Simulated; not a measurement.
Run report: CsH, single-point calculation

The run: single-point calculation of CsH (2 atoms in the cell). Method and program: DFT, RPBE, all-electron LAPW.

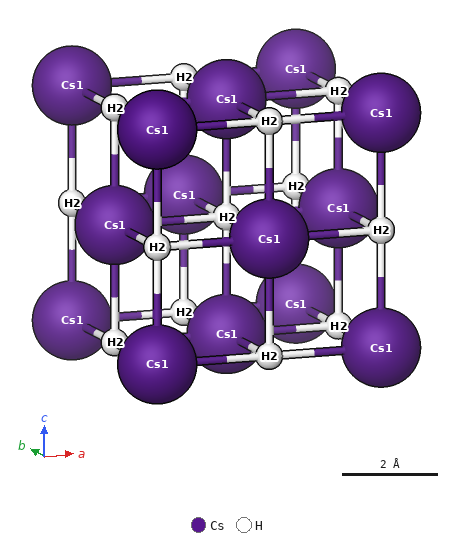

**Figure 1.** The input geometry (ball-and-stick view of the cell 4 times as large as that of the calculation, set on its symmetry axes, seen slightly off an axis; atoms are numbered from 1 in the order of the input). An atom can appear more than once, as a periodic image.

**Input**
```yaml
crystal:
  lattice:
    - [0.0, 2.5418456448, 2.5418456448]
    - [2.5418456448, 0.0, 2.5418456448]
    - [2.5418456448, 2.5418456448, 0.0]
  atoms:
    - { symbol: Cs, position: [0.0, 0.0, 0.0] }
    - { symbol: H, position: [0.5, 0.5, 0.5] }
  symmetry: { detect: false }
kpoints:
  mp_grid: { grid: [12, 12, 12] }
scf:
  occupations: { method: fermi_dirac, width: 0.05 }
  algorithm: direct_min
hamiltonian:
  xc: rpbe
  pseudopotentials: { kind: all_electron, lapw: { basis_error: 0.001 } }
output:
  forces: true
  stress: true
  eigenvalues: true
  populations: true
```

Run on 1 thread of Arm Neoverse V1, 112 GiB of memory available, shared host.

Launch command:
```bash
dft run input.yaml --threads 1 --pin off --max-ram 2048MiB --backend cpu --events-out ev --progress --plain --runs-dir out
```

**The program's output**
```
Cs: projections on atomic orbitals take those of the free atom 1s2 2s2 2p6 3s2 3p6 3d10 4s2 4p6 4d10 5s2 5p6 6s1, of charge +0.00 (hamiltonian.pseudopotentials.projection_atoms)
H: projections on atomic orbitals take those of the free atom 1s1, of charge +0.00 (hamiltonian.pseudopotentials.projection_atoms)
LAPW: plane waves up to 6.440 Å⁻¹, error target 1.0e-3 eV per atom; small_component_spin mean_spin; H in spheres of 0.951 Å, 1 of its electrons in bands, Dirac shells []; Cs in spheres of 1.591 Å, 27 of its electrons in bands, Dirac shells [] (how accurate: hamiltonian.pseudopotentials.lapw.basis_error, Limitations)
Engine: dft, aarch64-unknown-linux-gnu
Pseudopotentials: kind: all_electron
Pseudopotential: Cs, LAPW, valence charge 27, lapw/all_electron/scalar/gaussian/Cs, Koelling and Harmon's equation, gaussian nucleus
Pseudopotential: H, LAPW, valence charge 1, lapw/all_electron/scalar/gaussian/H, Koelling and Harmon's equation, gaussian nucleus
Functional definition: RPBE
  parameter kappa = 0.804
  parameter beta = 0.06672455060314922
  exchange = rpbe_x(kappa = kappa, mu = beta*pi^2/3)
  correlation = pbe_c(beta = beta)
Error: memory limit exceeded: the `scf loop` phase needs 2.06 GiB against the run's memory maximum of 2.00 GiB; largest carriers: free-energy minimisation 1.12 GiB, full-potential basis 0.31 GiB, unmodelled-tail allowance 0.28 GiB, full-potential states 0.22 GiB, wavefunctions 0.07 GiB; a smaller basis.ecutwfc or, where none is typed, a larger hamiltonian.pseudopotentials.lapw.basis_error lowers the `full-potential` rows, and so do fewer k-points and bands; wavefunction blocks cannot be spilled: direct minimisation (scf.algorithm: direct_min) keeps further sets of wavefunction blocks in memory
with nothing else changed it takes a maximum of at least 2.06 GiB, with nothing to spare, and 2.27 GiB leaves up to a tenth: --max-ram 2.27GiB where that set the maximum, else more of the term that did, and with no share typed, where 2.27 GiB is over 0.88 of the host's memory or its container's limit, a share of 0.88 or more that holds the maximum too (--max-ram-frac F), where one does; The budget is ten elevenths of this run's memory maximum, which was set by `override`, `--max-ram`. Only more of that lifts it, as far as the next of its terms, where there is one: `probe`, the memory found free on the host or within its container's limit (plus what this process already holds); `hard-limit-fraction`, `--max-ram-frac`'s share of the host's memory or its container's limit, at most the whole. Or run on fewer --threads (every phase holds memory for each worker), or reduce the deck (k-points, bands, cutoff, basis.xc_grid; a resume cannot: its deck is fixed); --dry-run prints the memory plan (there is none under scf.eigensolver.kind: dense, nor of a phonons: deck that is refused for the q-mesh of its integrals; under relax.cell it leaves out what runs after the relaxation; the manual's page Python interface lists what else it leaves out, under The engine at run.memory_plan())
```

**Outcome**

```tsv
quantity	value
outcome	refused by the program
space group (tolerance 0.01 Å)	Fm-3m (225)
```

**What went wrong**

Settings chosen away from the usual ones: crystal.symmetry = {"detect": false}, scf.algorithm = "direct_min", hamiltonian.xc = "rpbe". The program refused the input: “memory limit exceeded: the `scf loop` phase needs 2.06 GiB against the run's memory maximum of 2.00 GiB; largest carriers: free-energy minimisation 1.12 GiB, full-potential basis 0.31 GiB, unmodelled-tail allowance 0.28 GiB, full-potential states 0.22 GiB, wavefunctions 0.07 GiB …”

Cost: the run behind this (2 atoms in its input) lasted 0.46 s of wall time on one thread of Arm Neoverse V1. The machine was shared, so the time is rough. The program was a development build.
